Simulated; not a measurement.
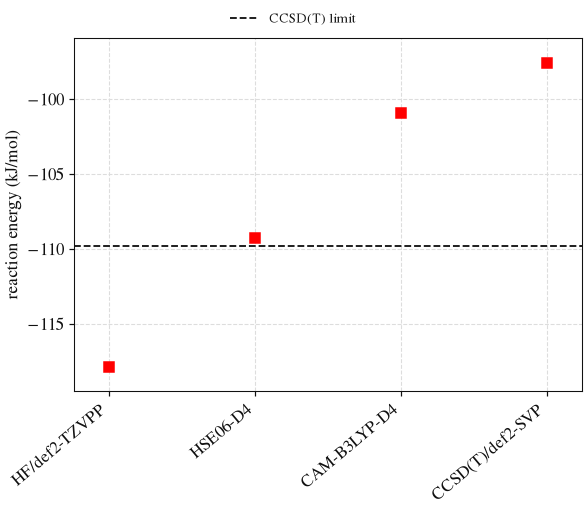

Electronic reaction energy of CH₆O₂Si (OC[SiH2]O) + HI (I) → SiH₃OI (O[SiH2]I) + CH₄O (CO) (SMILES in brackets) at several levels (functionals in def2-TZVPP unless a basis is named), isolated molecules at PBE0-D4 triple-zeta geometries, minima by their frequencies, no zero-point or thermal terms. The line is frozen-core CCSD(T) at the basis limit (MP2 extrapolated from triple and quadruple zeta, plus CCSD(T) less MP2 in a smaller set). The distance of CCSD(T)/def2-SVP to the limit includes basis error. Core potentials past Kr. The limit lies 7.8 kJ/mol from CCSD(T)/def2-TZVPP, so the line itself is uncertain by a part of that.

> What do zero-point energy and temperature add?

Zero-point change 13.3 kJ/mol; at 298.15 K and 1 bar the CCSD(T) limit plus thermal terms gives an enthalpy of reaction of −98.0 and a free energy of −102.9 kJ/mol (harmonic PBE0-D4 modes, ideal gas).

> Give the values.

```tsv
level	kJ/mol	less CCSD(T) limit
HF/def2-TZVPP	−117.9	−8.1
HSE06-D4	−109.3	0.5
CAM-B3LYP-D4	−100.9	8.9
CCSD(T)/def2-SVP	−97.6	12.2
CCSD(T) limit	−109.8	0.0
```

Note: outer-core shells are correlated without core-valence functions, which makes the correlated values less sure; spin-orbit coupling is left out, and with I it can shift these values; one conformer of each flexible molecule.
